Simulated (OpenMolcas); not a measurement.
# A workflow on NH+ (SMILES [NH+])

Wanted: the energy (UHF/6-31G**), then a single-point energy (CASSCF(5,5)/6-31G**), then the energy (CASPT2(5,5)/6-31G**), then a single-point energy (SC-NEVPT2(5,5)/6-31G**), then the energy (MRCI(5,5)/6-31G**) of NH+. 

Program for the calculation: OpenMolcas 26.06.

3 further runs of the same task are left out: 3 set aside as unsound or not needed.

### Step 1. The system as given

The species is NH+ (2 atoms), meant as a doublet with charge +1. SMILES: `[NH+]`. The N1–H2 distance was set to 1.639 Å, away from the relaxed value.

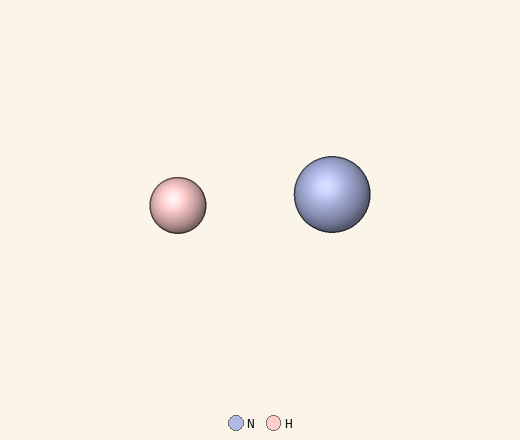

The structure, seen from a chosen angle (nitrogen light blue, hydrogen pink).

### Step 2. A single-point energy at UHF/6-31G(d,p) (spherical functions) (run 1)

The input, input.xyz:

```xyz
2

N      0.000000     0.000000    -0.546350
H      0.000000     0.000000     1.092650
```

The input, step1.input:

```
>>> EXPORT MOLCAS_PRINT=2

&GATEWAY
 BasLib
 $CurrDir
 Coord
 input.xyz
 Basis
 6-31Gss
 Group
 NoSym

&SEWARD

&SCF
 UHF
 Charge
 1
 Spin
 2
 Scramble
 0.25
 PrOrbitals
 1 1
```

The basis set 6-31G** is read from a file made from the Basis Set Exchange's data (not shown).

Launch:

```sh
export MOLCAS_MEM=1860
pymolcas step1.input > step1.log
```

Log, shortened:

```text
--- Start Module: gateway ---
[...]
--- Stop Module: gateway /rc=_RC_ALL_IS_WELL_ ---
--- Start Module: seward ---
[...]
      Basis functions           19
--- Stop Module: seward /rc=_RC_ALL_IS_WELL_ ---
--- Start Module: scf ---
[...]
       Convergence after  27 Iterations
[...]
::    Total SCF energy                                -54.4240809831
[...]
      Total spin, S                                     0.8733326939
[...]
      Total electronic charge=    7.000000
      Total            charge=    1.000000
[...]
      Dipole Moment (debye):
      Origin of the operator (angstrom)=    0.0000    0.0000   -0.4363
                   X= -3.1345E-02               Y= -1.4093E-03               Z=  3.3688E+00           Total=  3.3690E+00
      Center of Charge (angstrom)
[...]
--- Stop Module: scf /rc=_RC_ALL_IS_WELL_ ---
[...]
```

Wall time 3.3 s (1 thread of Intel Xeon Platinum 8259CL at 2.50GHz (Skylake/Cascade Lake), shared host); peak memory 0.37 GiB.

### Step 3. A single-point energy at CASSCF(5,5)/6-31G(d,p) (spherical functions) (run 2)

input.xyz is that of step 2.

The input, step2.inp:

```
>>> EXPORT MOLCAS_PRINT=2

&gateway
 baslib=$CurrDir
 coord=input.xyz
 basis=6-31Gss
 group=NoSym

&seward

&rasscf
 fileorb=$CurrDir/step1.UnaOrb
 spin=2
 nactel=5 0 0
 inactive=1
 ras2=5
 orblisting=Nothing
 orbappear=Compact
```

The basis set 6-31G** is read from a file made from the Basis Set Exchange's data (not shown).

Launch:

```sh
export MOLCAS_MEM=1860
pymolcas step2.inp > step2.log
```

Log, shortened:

```text
--- Start Module: gateway ---
[...]
--- Stop Module: gateway /rc=_RC_ALL_IS_WELL_ ---
--- Start Module: seward ---
[...]
      Basis functions           19
--- Stop Module: seward /rc=_RC_ALL_IS_WELL_ ---
[...]
--- Start Module: rasscf ---
[...]
      Number of active orbitals                  5
[...]
      Spin quantum number                      0.5
[...]
      Active orbitals                            5
[...]
      Number of CSFs                            75
[...]
      Number of root(s) required                 1
[...]
      Convergence after 14 iterations
[...]
      printout of CI-coefficients larger than  0.05 for root  1
      energy=     -54.465341
      conf/sym  11111     Coeff  Weight
             1  22u00  -0.95489 0.91182
             7  2ud0u   0.09183 0.00843
            17  2uu0d   0.05176 0.00268
            30  20u20  -0.06368 0.00406
            33  20u02  -0.21760 0.04735
            34  udu20  -0.08140 0.00663
[...]
      Natural orbitals and occupation numbers for root  1
      sym 1:   1.959416   1.874078   1.000000   0.050839   0.115667
      ************************************************************************************************************************
      *                                                    Final results                                                     *
[...]
::    RASSCF root number  1 Total energy:    -54.46534053
[...]
      Total electronic charge=    7.000000
      Total            charge=    1.000000
[...]
      Dipole Moment (debye):
      Origin of the operator (angstrom)=    0.0000    0.0000   -0.4363
                   X= -9.3392E-06               Y= -4.1865E-07               Z=  2.5393E+00           Total=  2.5393E+00
      Center of Charge (angstrom)
[...]
--- Stop Module: rasscf /rc=_RC_ALL_IS_WELL_ ---
[...]
```

Wall time 3.3 s (1 thread of Intel Xeon Platinum 8259CL at 2.50GHz (Skylake/Cascade Lake), shared host); peak memory 0.37 GiB.

### Step 4. A single-point energy at CASPT2(5,5)/6-31G(d,p) (spherical functions) (run 3)

input.xyz is that of step 3.

The input, step3.inp:

```
>>> EXPORT MOLCAS_PRINT=2

&GATEWAY
 BasLib=$CurrDir
 Coord=input.xyz
 Basis=6-31Gss
 Group=NoSym

&SEWARD

&RASSCF
 FileOrb=$CurrDir/step2.RasOrb
 Spin=2
 Nactel=5 0 0
 Inactive=1
 Ras2=5
 OrbListing=Nothing
 OrbAppear=Compact

&CASPT2
 Imaginary=0.1
 Frozen=1
```

The basis set 6-31G** is read from a file made from the Basis Set Exchange's data (not shown).

Launch:

```sh
export MOLCAS_MEM=1860
pymolcas step3.inp > step3.log
```

Log, shortened:

```text
--- Start Module: gateway ---
[...]
--- Stop Module: gateway /rc=_RC_ALL_IS_WELL_ ---
[...]
      Basis functions           19
[...]
--- Start Module: rasscf ---
[...]
      Number of active orbitals                  5
[...]
      Spin quantum number                      0.5
[...]
      Active orbitals                            5
[...]
      Number of CSFs                            75
[...]
      Number of root(s) required                 1
[...]
      Convergence after  4 iterations
[...]
      printout of CI-coefficients larger than  0.05 for root  1
      energy=     -54.465341
      conf/sym  11111     Coeff  Weight
             1  22u00  -0.95489 0.91182
             7  2ud0u   0.09183 0.00843
            17  2uu0d   0.05176 0.00268
            30  20u20  -0.06368 0.00406
            33  20u02  -0.21760 0.04735
            34  udu20  -0.08140 0.00663
[...]
      Natural orbitals and occupation numbers for root  1
      sym 1:   1.959415   1.874079   1.000000   0.050840   0.115666
      ************************************************************************************************************************
      *                                                    Final results                                                     *
[...]
::    RASSCF root number  1 Total energy:    -54.46534053
[...]
      Total electronic charge=    7.000000
      Total            charge=    1.000000
[...]
      Dipole Moment (debye):
      Origin of the operator (angstrom)=    0.0000    0.0000   -0.4363
                   X= -2.2503E-06               Y= -1.0079E-07               Z=  2.5394E+00           Total=  2.5394E+00
      Center of Charge (angstrom)
[...]
--- Stop Module: rasscf /rc=_RC_ALL_IS_WELL_ ---
--- Start Module: caspt2 ---
[...]
 ###    WARNING: User changed nr of frozen orbitals.                         ###
 ###############################################################################
[...]
      E2 (Variational):          -0.0573696246
      Total energy:             -54.5227101588
[...]
      Reference weight:           0.98289
[...]
::    CASPT2 Root  1     Total energy:    -54.52271016
[...]
--- Stop Module: caspt2 /rc=_RC_ALL_IS_WELL_ ---
[...]
```

It took 2.4 s on 1 thread of Intel Xeon Platinum 8259CL at 2.50GHz (Skylake/Cascade Lake), shared host; peak memory 0.37 GiB.

### Step 5. The energy at SC-NEVPT2(5,5)/6-31G(d,p) (spherical functions) (run 4)

input.xyz is that of step 4.

The input, step4.input:

```
&GATEWAY
  BasLib=$CurrDir
  Coord=input.xyz
  Basis=6-31Gss
  Group=NoSym

&SEWARD

&RASSCF
  FileOrb=$CurrDir/step2.RasOrb
  Spin=2
  Nactel=5 0 0
  Inactive=1
  Ras2=5
  OrbListing=Nothing
  OrbAppear=Compact

&CASPT2
  SC-NEVPT2
  Frozen=1
```

The basis set 6-31G** is read from a file made from the Basis Set Exchange's data (not shown).

Launch:

```sh
export MOLCAS_MEM=1860
pymolcas step4.input > step4.log
```

Log, shortened:

```text
--- Start Module: gateway ---
[...]
--- Stop Module: gateway /rc=_RC_ALL_IS_WELL_ ---
[...]
      Basis functions           19
[...]
--- Start Module: rasscf ---
[...]
      Number of active orbitals                  5
[...]
      Spin quantum number                      0.5
[...]
      Active orbitals                            5
[...]
      Number of CSFs                            75
[...]
      Number of root(s) required                 1
[...]
      Convergence after  4 iterations
[...]
      printout of CI-coefficients larger than  0.05 for root  1
      energy=     -54.465341
      conf/sym  11111     Coeff  Weight
             1  22u00  -0.95489 0.91182
             7  2ud0u   0.09183 0.00843
            17  2uu0d   0.05176 0.00268
            30  20u20  -0.06368 0.00406
            33  20u02  -0.21760 0.04735
            34  udu20  -0.08140 0.00663
[...]
      Natural orbitals and occupation numbers for root  1
      sym 1:   1.959415   1.874079   1.000000   0.050840   0.115666
      ************************************************************************************************************************
      *                                                    Final results                                                     *
[...]
::    RASSCF root number  1 Total energy:    -54.46534053
[...]
      Total electronic charge=    7.000000
      Total            charge=    1.000000
[...]
      Dipole Moment (debye):
      Origin of the operator (angstrom)=    0.0000    0.0000   -0.4363
                   X= -2.2503E-06               Y= -1.0079E-07               Z=  2.5394E+00           Total=  2.5394E+00
      Center of Charge (angstrom)
[...]
--- Stop Module: rasscf /rc=_RC_ALL_IS_WELL_ ---
--- Start Module: caspt2 ---
[...]
 ###    WARNING: User changed nr of frozen orbitals.                         ###
 ###############################################################################
[...]
      E2 (Variational):          -0.0557532727
[...]
      E2 (Variational):          -0.0548986764
      Total energy:             -54.5202392106
[...]
      Reference weight:           0.98401
[...]
::    SC-NEVPT2 Root  1     Total energy:    -54.52023921
[...]
--- Stop Module: caspt2 /rc=_RC_ALL_IS_WELL_ ---
[...]
```

Run time: 2.5 s. Hardware: 1 thread of Intel Xeon Platinum 8259CL at 2.50GHz (Skylake/Cascade Lake), shared host; peak memory 0.37 GiB.

### Step 6. The energy at MRCI(5,5)/6-31G(d,p) (spherical functions) (run 5)

input.xyz is that of step 5.

The input, step5.inp:

```
&GATEWAY
 BasLib = $CurrDir
 Coord = input.xyz
 Basis = 6-31Gss
 Group = NoSym

&SEWARD

&RASSCF
 FileOrb = $CurrDir/step2.RasOrb
 Spin = 2
 Nactel = 5 0 0
 Inactive = 1
 Ras2 = 5
 OrbListing = Nothing
 OrbAppear = Compact

&MOTRA
 LumOrb
 Frozen = 1

&GUGA
 Electrons = 5
 Spin = 2
 Inactive = 0
 Active = 5
 CIAll = 1

&MRCI
 SDCI
```

The basis set 6-31G** is read from a file made from the Basis Set Exchange's data (not shown).

Launch:

```sh
export MOLCAS_MEM=1860
pymolcas step5.inp > step5.log
```

Log, shortened:

```text
--- Start Module: gateway ---
[...]
--- Stop Module: gateway /rc=_RC_ALL_IS_WELL_ ---
[...]
      Basis functions           19
[...]
      Number of active orbitals                  5
[...]
      Spin quantum number                      0.5
[...]
      Active orbitals                            5
[...]
      Number of CSFs                            75
[...]
      Number of root(s) required                 1
[...]
      Convergence after  4 iterations
[...]
      printout of CI-coefficients larger than  0.05 for root  1
      energy=     -54.465341
      conf/sym  11111     Coeff  Weight
             1  22u00  -0.95489 0.91182
             7  2ud0u   0.09183 0.00843
            17  2uu0d   0.05176 0.00268
            30  20u20  -0.06368 0.00406
            33  20u02  -0.21760 0.04735
            34  udu20  -0.08140 0.00663
[...]
      Natural orbitals and occupation numbers for root  1
      sym 1:   1.959415   1.874079   1.000000   0.050840   0.115666
      ************************************************************************************************************************
      *                                                    Final results                                                     *
[...]
::    RASSCF root number  1 Total energy:    -54.46534053
[...]
      Dipole Moment (debye):
      Origin of the operator (angstrom)=    0.0000    0.0000   -0.4363
                   X= -2.2503E-06               Y= -1.0079E-07               Z=  2.5394E+00           Total=  2.5394E+00
      Center of Charge (angstrom)
[...]
      *** WARNING: Default frozen orbitals is overwritten by user input.
      *** Default values:   1
[...]
--- Start Module: guga ---
[...]
--- Stop Module: guga /rc=_RC_ALL_IS_WELL_ ---
--- Start Module: mrci ---
[...]
       (But an ACPF correction will be computed)
       USE THE DEFAULT ACPF G-VALUE GFAC=  0.40000000000000002
[...]
                      CI ENERGY:   -54.53428264
[...]
                ACPF CORRECTION:    -0.00105746
[...]
      Total electronic charge=    7.000000
      Total            charge=    1.000000
[...]
     ACPF CORRECTION:     -0.00105746
[...]
  CI State   1     Total energy:    -54.53428264     QDav:     -0.00178064     QACPF:     -0.00105746
[...]
--- Stop Module: mrci /rc=_RC_ALL_IS_WELL_ ---
[...]
```

It took 2.7 s on 1 thread of Intel Xeon Platinum 8259CL at 2.50GHz (Skylake/Cascade Lake), shared host; peak memory 0.37 GiB.

### Step 7. Outcome

| quantity | value |
| --- | --- |
| run 1, UHF/6-31G**: total energy | -54.42408 Eh |
| run 1, UHF/6-31G**: HOMO energy (highest over α and β) | -24.11 eV |
| run 1, UHF/6-31G**: LUMO energy (lowest over α and β) | -10.42 eV |
| run 1, UHF/6-31G**: ⟨S²⟩ | 1.636 |
| run 2, CASSCF(5,5)/6-31G**: total energy | -54.46534 Eh |
| run 3, CASPT2(5,5)/6-31G**: total energy | -54.52271 Eh |
| run 4, SC-NEVPT2(5,5)/6-31G**: total energy | -54.52024 Eh |
| run 5, MRCI(5,5)/6-31G**: total energy | -54.53428 Eh |

**Reading.** ⟨S²⟩ (run 1, UHF/6-31G**) is 1.64 where a pure doublet has 0.75: the reference is spin-contaminated.
